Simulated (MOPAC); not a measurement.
# MNDOD run of CH6OSSi (SMILES OC[SiH2]S)

Aim: the adiabatic ionisation energy of CH6OSSi at MNDOD, from 2 runs. 

Program for the calculation: MOPAC 23.2.5.

7 further runs of the same task are left out: 1 that didn't finish, 6 set aside as unsound or not needed.

## Step 1: Starting point

CH6OSSi: 10 atoms, total charge 0, spin state singlet. As SMILES, `OC[SiH2]S`. All atoms were displaced at random from a relaxed shape. The run starts from this shape.

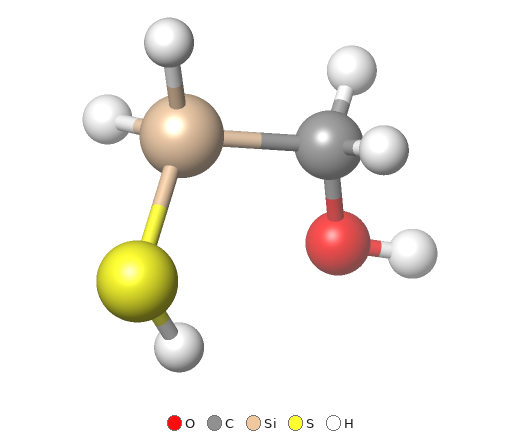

The structure, seen from a chosen angle (oxygen red, carbon grey, silicon light orange, sulfur yellow, hydrogen white).

## Step 2: A geometry optimisation at MNDOD

input.mop reads:

```
MNDOD EF SINGLET BONDS DISP CYCLES=300 GRADIENTS GNORM=0.02 AUX(PRECISION=6) THREADS=1
CH6OSSi

O     -0.752716 +1     0.784381 +1    -1.174313 +1
C     -0.587554 +1     0.708603 +1     0.242602 +1
Si     0.309101 +1    -0.894580 +1     0.625219 +1
S      2.166098 +1    -0.975139 +1    -0.401533 +1
H     -1.137103 +1     1.612614 +1    -1.410894 +1
H      0.030845 +1     1.543192 +1     0.614981 +1
H     -1.540222 +1     0.748823 +1     0.769332 +1
H     -0.576296 +1    -2.037605 +1     0.224359 +1
H      0.620658 +1    -0.980688 +1     2.055834 +1
H      1.590414 +1    -0.595289 +1    -1.557988 +1
```

Run with:

```console
$ mopac input.mop
```

input.out:

```text
MOPAC v23.2.5
MNDOD CALCULATION RESULTS
[...]
 *  GNORM      - EXIT WHEN GRADIENT NORM DROPS BELOW 0.020
[...]
           Empirical Formula: C H6 O Si S  =    10 atoms
      MOLECULAR POINT GROUP   :   C1
[...]
 CYCLE:     1 TIME:   0.004 TIME LEFT:  2.00D  GRAD.:   100.078 HEAT: -62.58713
[...]
 CYCLE:    60 TIME:   0.004 TIME LEFT:  2.00D  GRAD.:     0.011 HEAT: -70.89097
[...]
     SCF FIELD WAS ACHIEVED
[...]
                              SUM =        -70.89097 KCAL/MOL = FINAL HEAT OF FORMATION
          TOTAL ENERGY            =       -811.49971 EV
          ELECTRONIC ENERGY       =      -2374.22447 EV
          CORE-CORE REPULSION     =       1562.72475 EV
          COSMO AREA              =        127.82 SQUARE ANGSTROMS
          COSMO VOLUME            =        119.14 CUBIC ANGSTROMS
          GRADIENT NORM           =          0.01062          =       0.00336 PER ATOM
          IONIZATION POTENTIAL    =         10.191967 EV
          HOMO LUMO ENERGIES (EV) =        -10.192  1.210
          NO. OF FILLED LEVELS    =         13
          MOLECULAR WEIGHT        =         94.2033         POINT GROUP:  C1
[...]
                             CARTESIAN COORDINATES
   1    O       -0.889468641     0.861814113    -1.129759969
   2    C       -0.605211313     0.755865528     0.238389225
   3   Si        0.333994945    -0.892083257     0.549017331
   4    S        2.216958263    -1.020689753    -0.337014140
   5    H       -1.397516202     1.637712072    -1.321774696
   6    H        0.004192410     1.634536098     0.602717624
   7    H       -1.549915883     0.763957447     0.858738862
   8    H       -0.497807430    -1.969971012     0.151840828
   9    H        0.569631235    -0.962841967     1.946124326
  10    H        2.047261533    -1.040287158    -1.666619661
           Empirical Formula: C H6 O Si S  =    10 atoms
[...]
              NET ATOMIC CHARGES AND DIPOLE CONTRIBUTIONS
  ATOM NO.   TYPE          CHARGE      No. of ELECS.   s-Pop       p-Pop       d-Pop
    1          O          -0.305560        6.3056     1.80294     4.50262
    2          C          -0.102697        4.1027     1.26418     2.83852
    3         Si           0.790671        3.2093     1.03518     1.85915     0.31500
    4          S          -0.176556        6.1766     1.70788     4.43498     0.03370
    5          H           0.184777        0.8152     0.81522
    6          H           0.010986        0.9890     0.98901
    7          H           0.011523        0.9885     0.98848
    8          H          -0.241169        1.2412     1.24117
    9          H          -0.237965        1.2380     1.23796
   10          H           0.065989        0.9340     0.93401
 DIPOLE           X         Y         Z       TOTAL
 POINT-CHG.     0.241     0.475    -0.111     0.544
 HYBRID        -1.313     1.042    -0.402     1.724
 SUM           -1.072     1.517    -0.512     1.927
[...]
 * JOB ENDED NORMALLY *
[...]
```

It took 0.3 s on 1 thread of Arm Neoverse N1, shared host.

The path in brief:

```csv
step,energy from the first frame kept (eV),largest force (eV/Å)
0,0.0000,2.3261
3,-0.2028,1.1562
6,-0.2645,0.4612
9,-0.3052,0.3347
12,-0.3242,0.2709
15,-0.3407,0.1460
18,-0.3495,0.0555
21,-0.3518,0.0741
24,-0.3559,0.0726
27,-0.3585,0.0369
30,-0.3590,0.0516
33,-0.3592,0.0295
36,-0.3594,0.0162
39,-0.3596,0.0192
42,-0.3598,0.0214
45,-0.3599,0.0055
48,-0.3599,0.0053
51,-0.3600,0.0048
54,-0.3600,0.0076
57,-0.3601,0.0021
59,-0.3601,0.0002
```

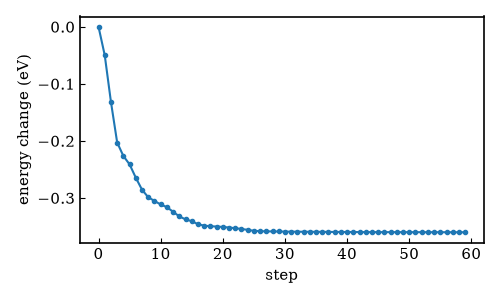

Energy along the run.

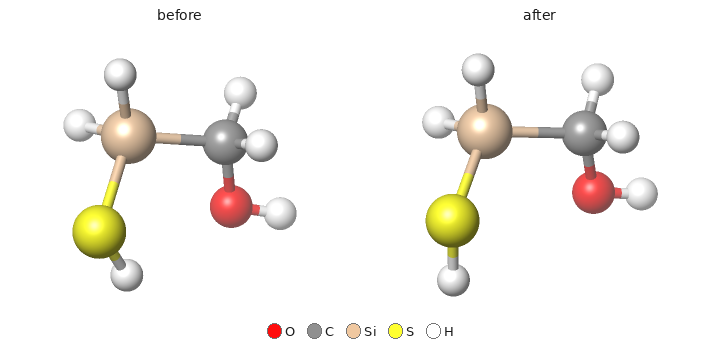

Before and after, at one scale.

After the run. Bond lengths: O1–C2 1.401 Å, C2–Si3 1.922 Å, Si3–S4 2.085 Å, O1–H5 0.947 Å, C2–H6 1.130 Å, C2–H7 1.130 Å, Si3–H8 1.418 Å, Si3–H9 1.419 Å, S4–H10 1.341 Å. Some angles: O1–C2–Si3 108.8°, C2–Si3–S4 115.2°, O1–C2–H6 111.4°, O1–C2–H7 111.5°, Si3–C2–H6 110.6°, Si3–C2–H7 109.0°, C2–O1–H5 111.6°, C2–Si3–H8 108.6°, C2–Si3–H9 106.4°, S4–Si3–H8 111.3°.

## Step 3: The doublet cation: a geometry optimisation at MNDOD

ch6ossi.mop reads:

```
MNDOD GNORM=0.05 CYCLES=300 CHARGE=1 DISP UHF AUX(PRECISION=9) THREADS=1
job CH6OSSi

O -0.889469 1 0.861814 1 -1.129760 1
C -0.605211 1 0.755866 1 0.238389 1
Si 0.333995 1 -0.892083 1 0.549017 1
S 2.216958 1 -1.020690 1 -0.337014 1
H -1.397516 1 1.637712 1 -1.321775 1
H 0.004192 1 1.634536 1 0.602718 1
H -1.549916 1 0.763957 1 0.858739 1
H -0.497807 1 -1.969971 1 0.151841 1
H 0.569631 1 -0.962842 1 1.946124 1
H 2.047262 1 -1.040287 1 -1.666620 1
```

Run with:

```console
$ mopac ch6ossi.mop
```

ch6ossi.out (excerpt; [...] marks lines left out):

```text
MOPAC v23.2.5
MNDOD CALCULATION RESULTS
[...]
 *  GNORM      - EXIT WHEN GRADIENT NORM DROPS BELOW 0.050
[...]
           Empirical Formula: C H6 O Si S  =    10 atoms
      MOLECULAR POINT GROUP   :   C1
[...]
 CYCLE:     1 TIME:   0.016 TIME LEFT:  2.00D  GRAD.:    88.676 HEAT:  156.1063
[...]
 CYCLE:    84 TIME:   0.004 TIME LEFT:  2.00D  GRAD.:     0.033 HEAT:  149.0197
[...]
     SCF FIELD WAS ACHIEVED
[...]
                              SUM =        149.01974 KCAL/MOL = FINAL HEAT OF FORMATION
          TOTAL ENERGY            =       -801.96367 EV
          ELECTRONIC ENERGY       =      -2373.40939 EV
          CORE-CORE REPULSION     =       1571.44572 EV
          COSMO AREA              =        128.87 SQUARE ANGSTROMS
          COSMO VOLUME            =        120.90 CUBIC ANGSTROMS
          GRADIENT NORM           =          0.03339          =       0.01056 PER ATOM
          IONIZATION POTENTIAL    =         16.042837 EV
          ALPHA SOMO LUMO (EV)    =        -16.044 -5.227
          BETA  SOMO LUMO (EV)    =        -16.043 -8.790
          NO. OF ALPHA ELECTRONS  =         13
          NO. OF BETA  ELECTRONS  =         12
          MOLECULAR WEIGHT        =         94.2033         POINT GROUP:  C1
[...]
                             CARTESIAN COORDINATES
[...]
              NET ATOMIC CHARGES AND DIPOLE CONTRIBUTIONS
  ATOM NO.   TYPE          CHARGE      No. of ELECS.   s-Pop       p-Pop       d-Pop
    1          O          -0.330640        6.3306     1.79579     4.53485
    2          C          -0.077483        4.0775     1.25904     2.81844
    3         Si           0.727813        3.2722     1.09665     1.91289     0.26264
    4          S           0.652944        5.3471     1.74092     3.57108     0.03505
    5          H           0.232280        0.7677     0.76772
    6          H           0.057506        0.9425     0.94249
    7          H           0.069218        0.9308     0.93078
    8          H          -0.174226        1.1742     1.17423
    9          H          -0.170658        1.1707     1.17066
   10          H           0.013246        0.9868     0.98675
 DIPOLE           X         Y         Z       TOTAL
 POINT-CHG.     3.613    -1.285    -0.172     3.838
 HYBRID        -1.793     0.434    -0.360     1.880
 SUM            1.819    -0.851    -0.533     2.078
[...]
                    (S**2)  =    0.761862
[...]
 * JOB ENDED NORMALLY *
[...]
```

It took 0.61 s on 1 thread of Arm Neoverse N1, shared host.

Steps, from the record of the run:

| step | energy from the first frame kept (eV) | largest force (eV/Å) |
| --- | --- | --- |
| 0 | 0.0000 | 3.1723 |
| 4 | -0.2360 | 0.7521 |
| 8 | -0.2678 | 0.8682 |
| 12 | -0.2816 | 0.0996 |
| 16 | -0.2852 | 0.0602 |
| 20 | -0.2912 | 0.0457 |
| 24 | -0.2931 | 0.0428 |
| 28 | -0.2972 | 0.0612 |
| 32 | -0.3023 | 0.0625 |
| 36 | -0.3057 | 0.0322 |
| 40 | -0.3062 | 0.0338 |
| 44 | -0.3068 | 0.0184 |
| 48 | -0.3070 | 0.0226 |
| 52 | -0.3071 | 0.0061 |
| 56 | -0.3072 | 0.0087 |
| 60 | -0.3071 | 0.0162 |
| 64 | -0.3072 | 0.0068 |
| 68 | -0.3073 | 0.0041 |
| 72 | -0.3073 | 0.0032 |
| 76 | -0.3073 | 0.0038 |
| 80 | -0.3073 | 0.0140 |
| 83 | -0.3073 | 0.0010 |

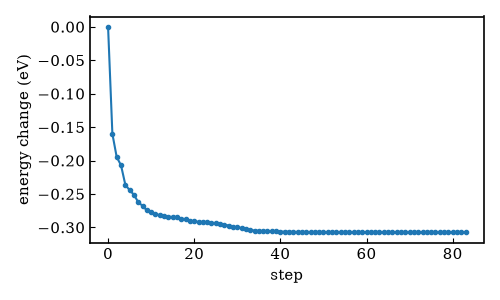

Energy along the run.

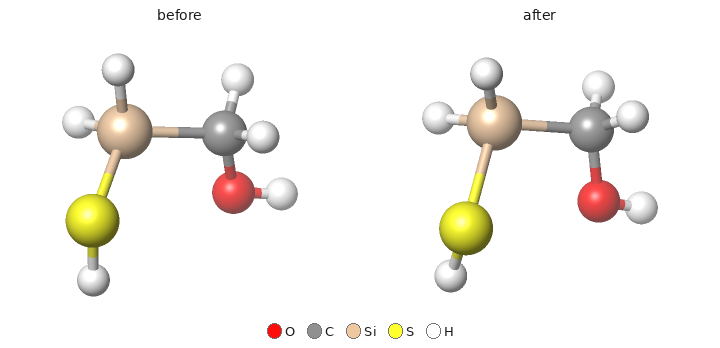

Before and after, at one scale.

After the run. Bond lengths: O1–C2 1.403 Å, C2–Si3 1.904 Å, Si3–S4 2.243 Å, O1–H5 0.948 Å, C2–H6 1.129 Å, C2–H7 1.130 Å, Si3–H8 1.408 Å, Si3–H9 1.407 Å, S4–H10 1.338 Å. Some angles: O1–C2–Si3 105.9°, C2–Si3–S4 108.7°, O1–C2–H6 111.9°, O1–C2–H7 112.8°, Si3–C2–H6 111.0°, Si3–C2–H7 108.7°, C2–O1–H5 113.1°, C2–Si3–H8 115.8°, C2–Si3–H9 114.0°, S4–Si3–H8 101.4°.

## Step 4: Summary of results

Level: MNDOD.

| quantity | value |
| --- | --- |
| run 1, MNDOD: total energy at the end | -29.82206 Eh |
| run 1, MNDOD: dipole moment | 1.93 D |
| run 1, MNDOD: HOMO energy | -10.19 eV |
| run 1, MNDOD: LUMO energy | 1.21 eV |
| run 1, MNDOD: HOMO–LUMO gap | 11.40 eV |
| run 1, MNDOD: heat of formation | -70.9 kcal/mol |
| doublet cation: total energy at the end | -29.47162 Eh |
| doublet cation: HOMO energy (over α and β) | -16.04 eV |
| doublet cation: LUMO energy (over α and β) | -8.79 eV |
| doublet cation: heat of formation | 149.0 kcal/mol |
| doublet cation: ⟨S²⟩ | 0.762 |
| adiabatic ionisation energy (to the doublet cation, no zero-point term) | 9.536 eV |

In words: The adiabatic ionisation energy (to the doublet cation, no zero-point term) is 9.54 eV (220 kcal/mol). The optimisation (run 1, MNDOD) took 59 steps and changed the energy by -0.360 eV. The optimisation (doublet cation) took 83 steps and changed the energy by -0.307 eV.
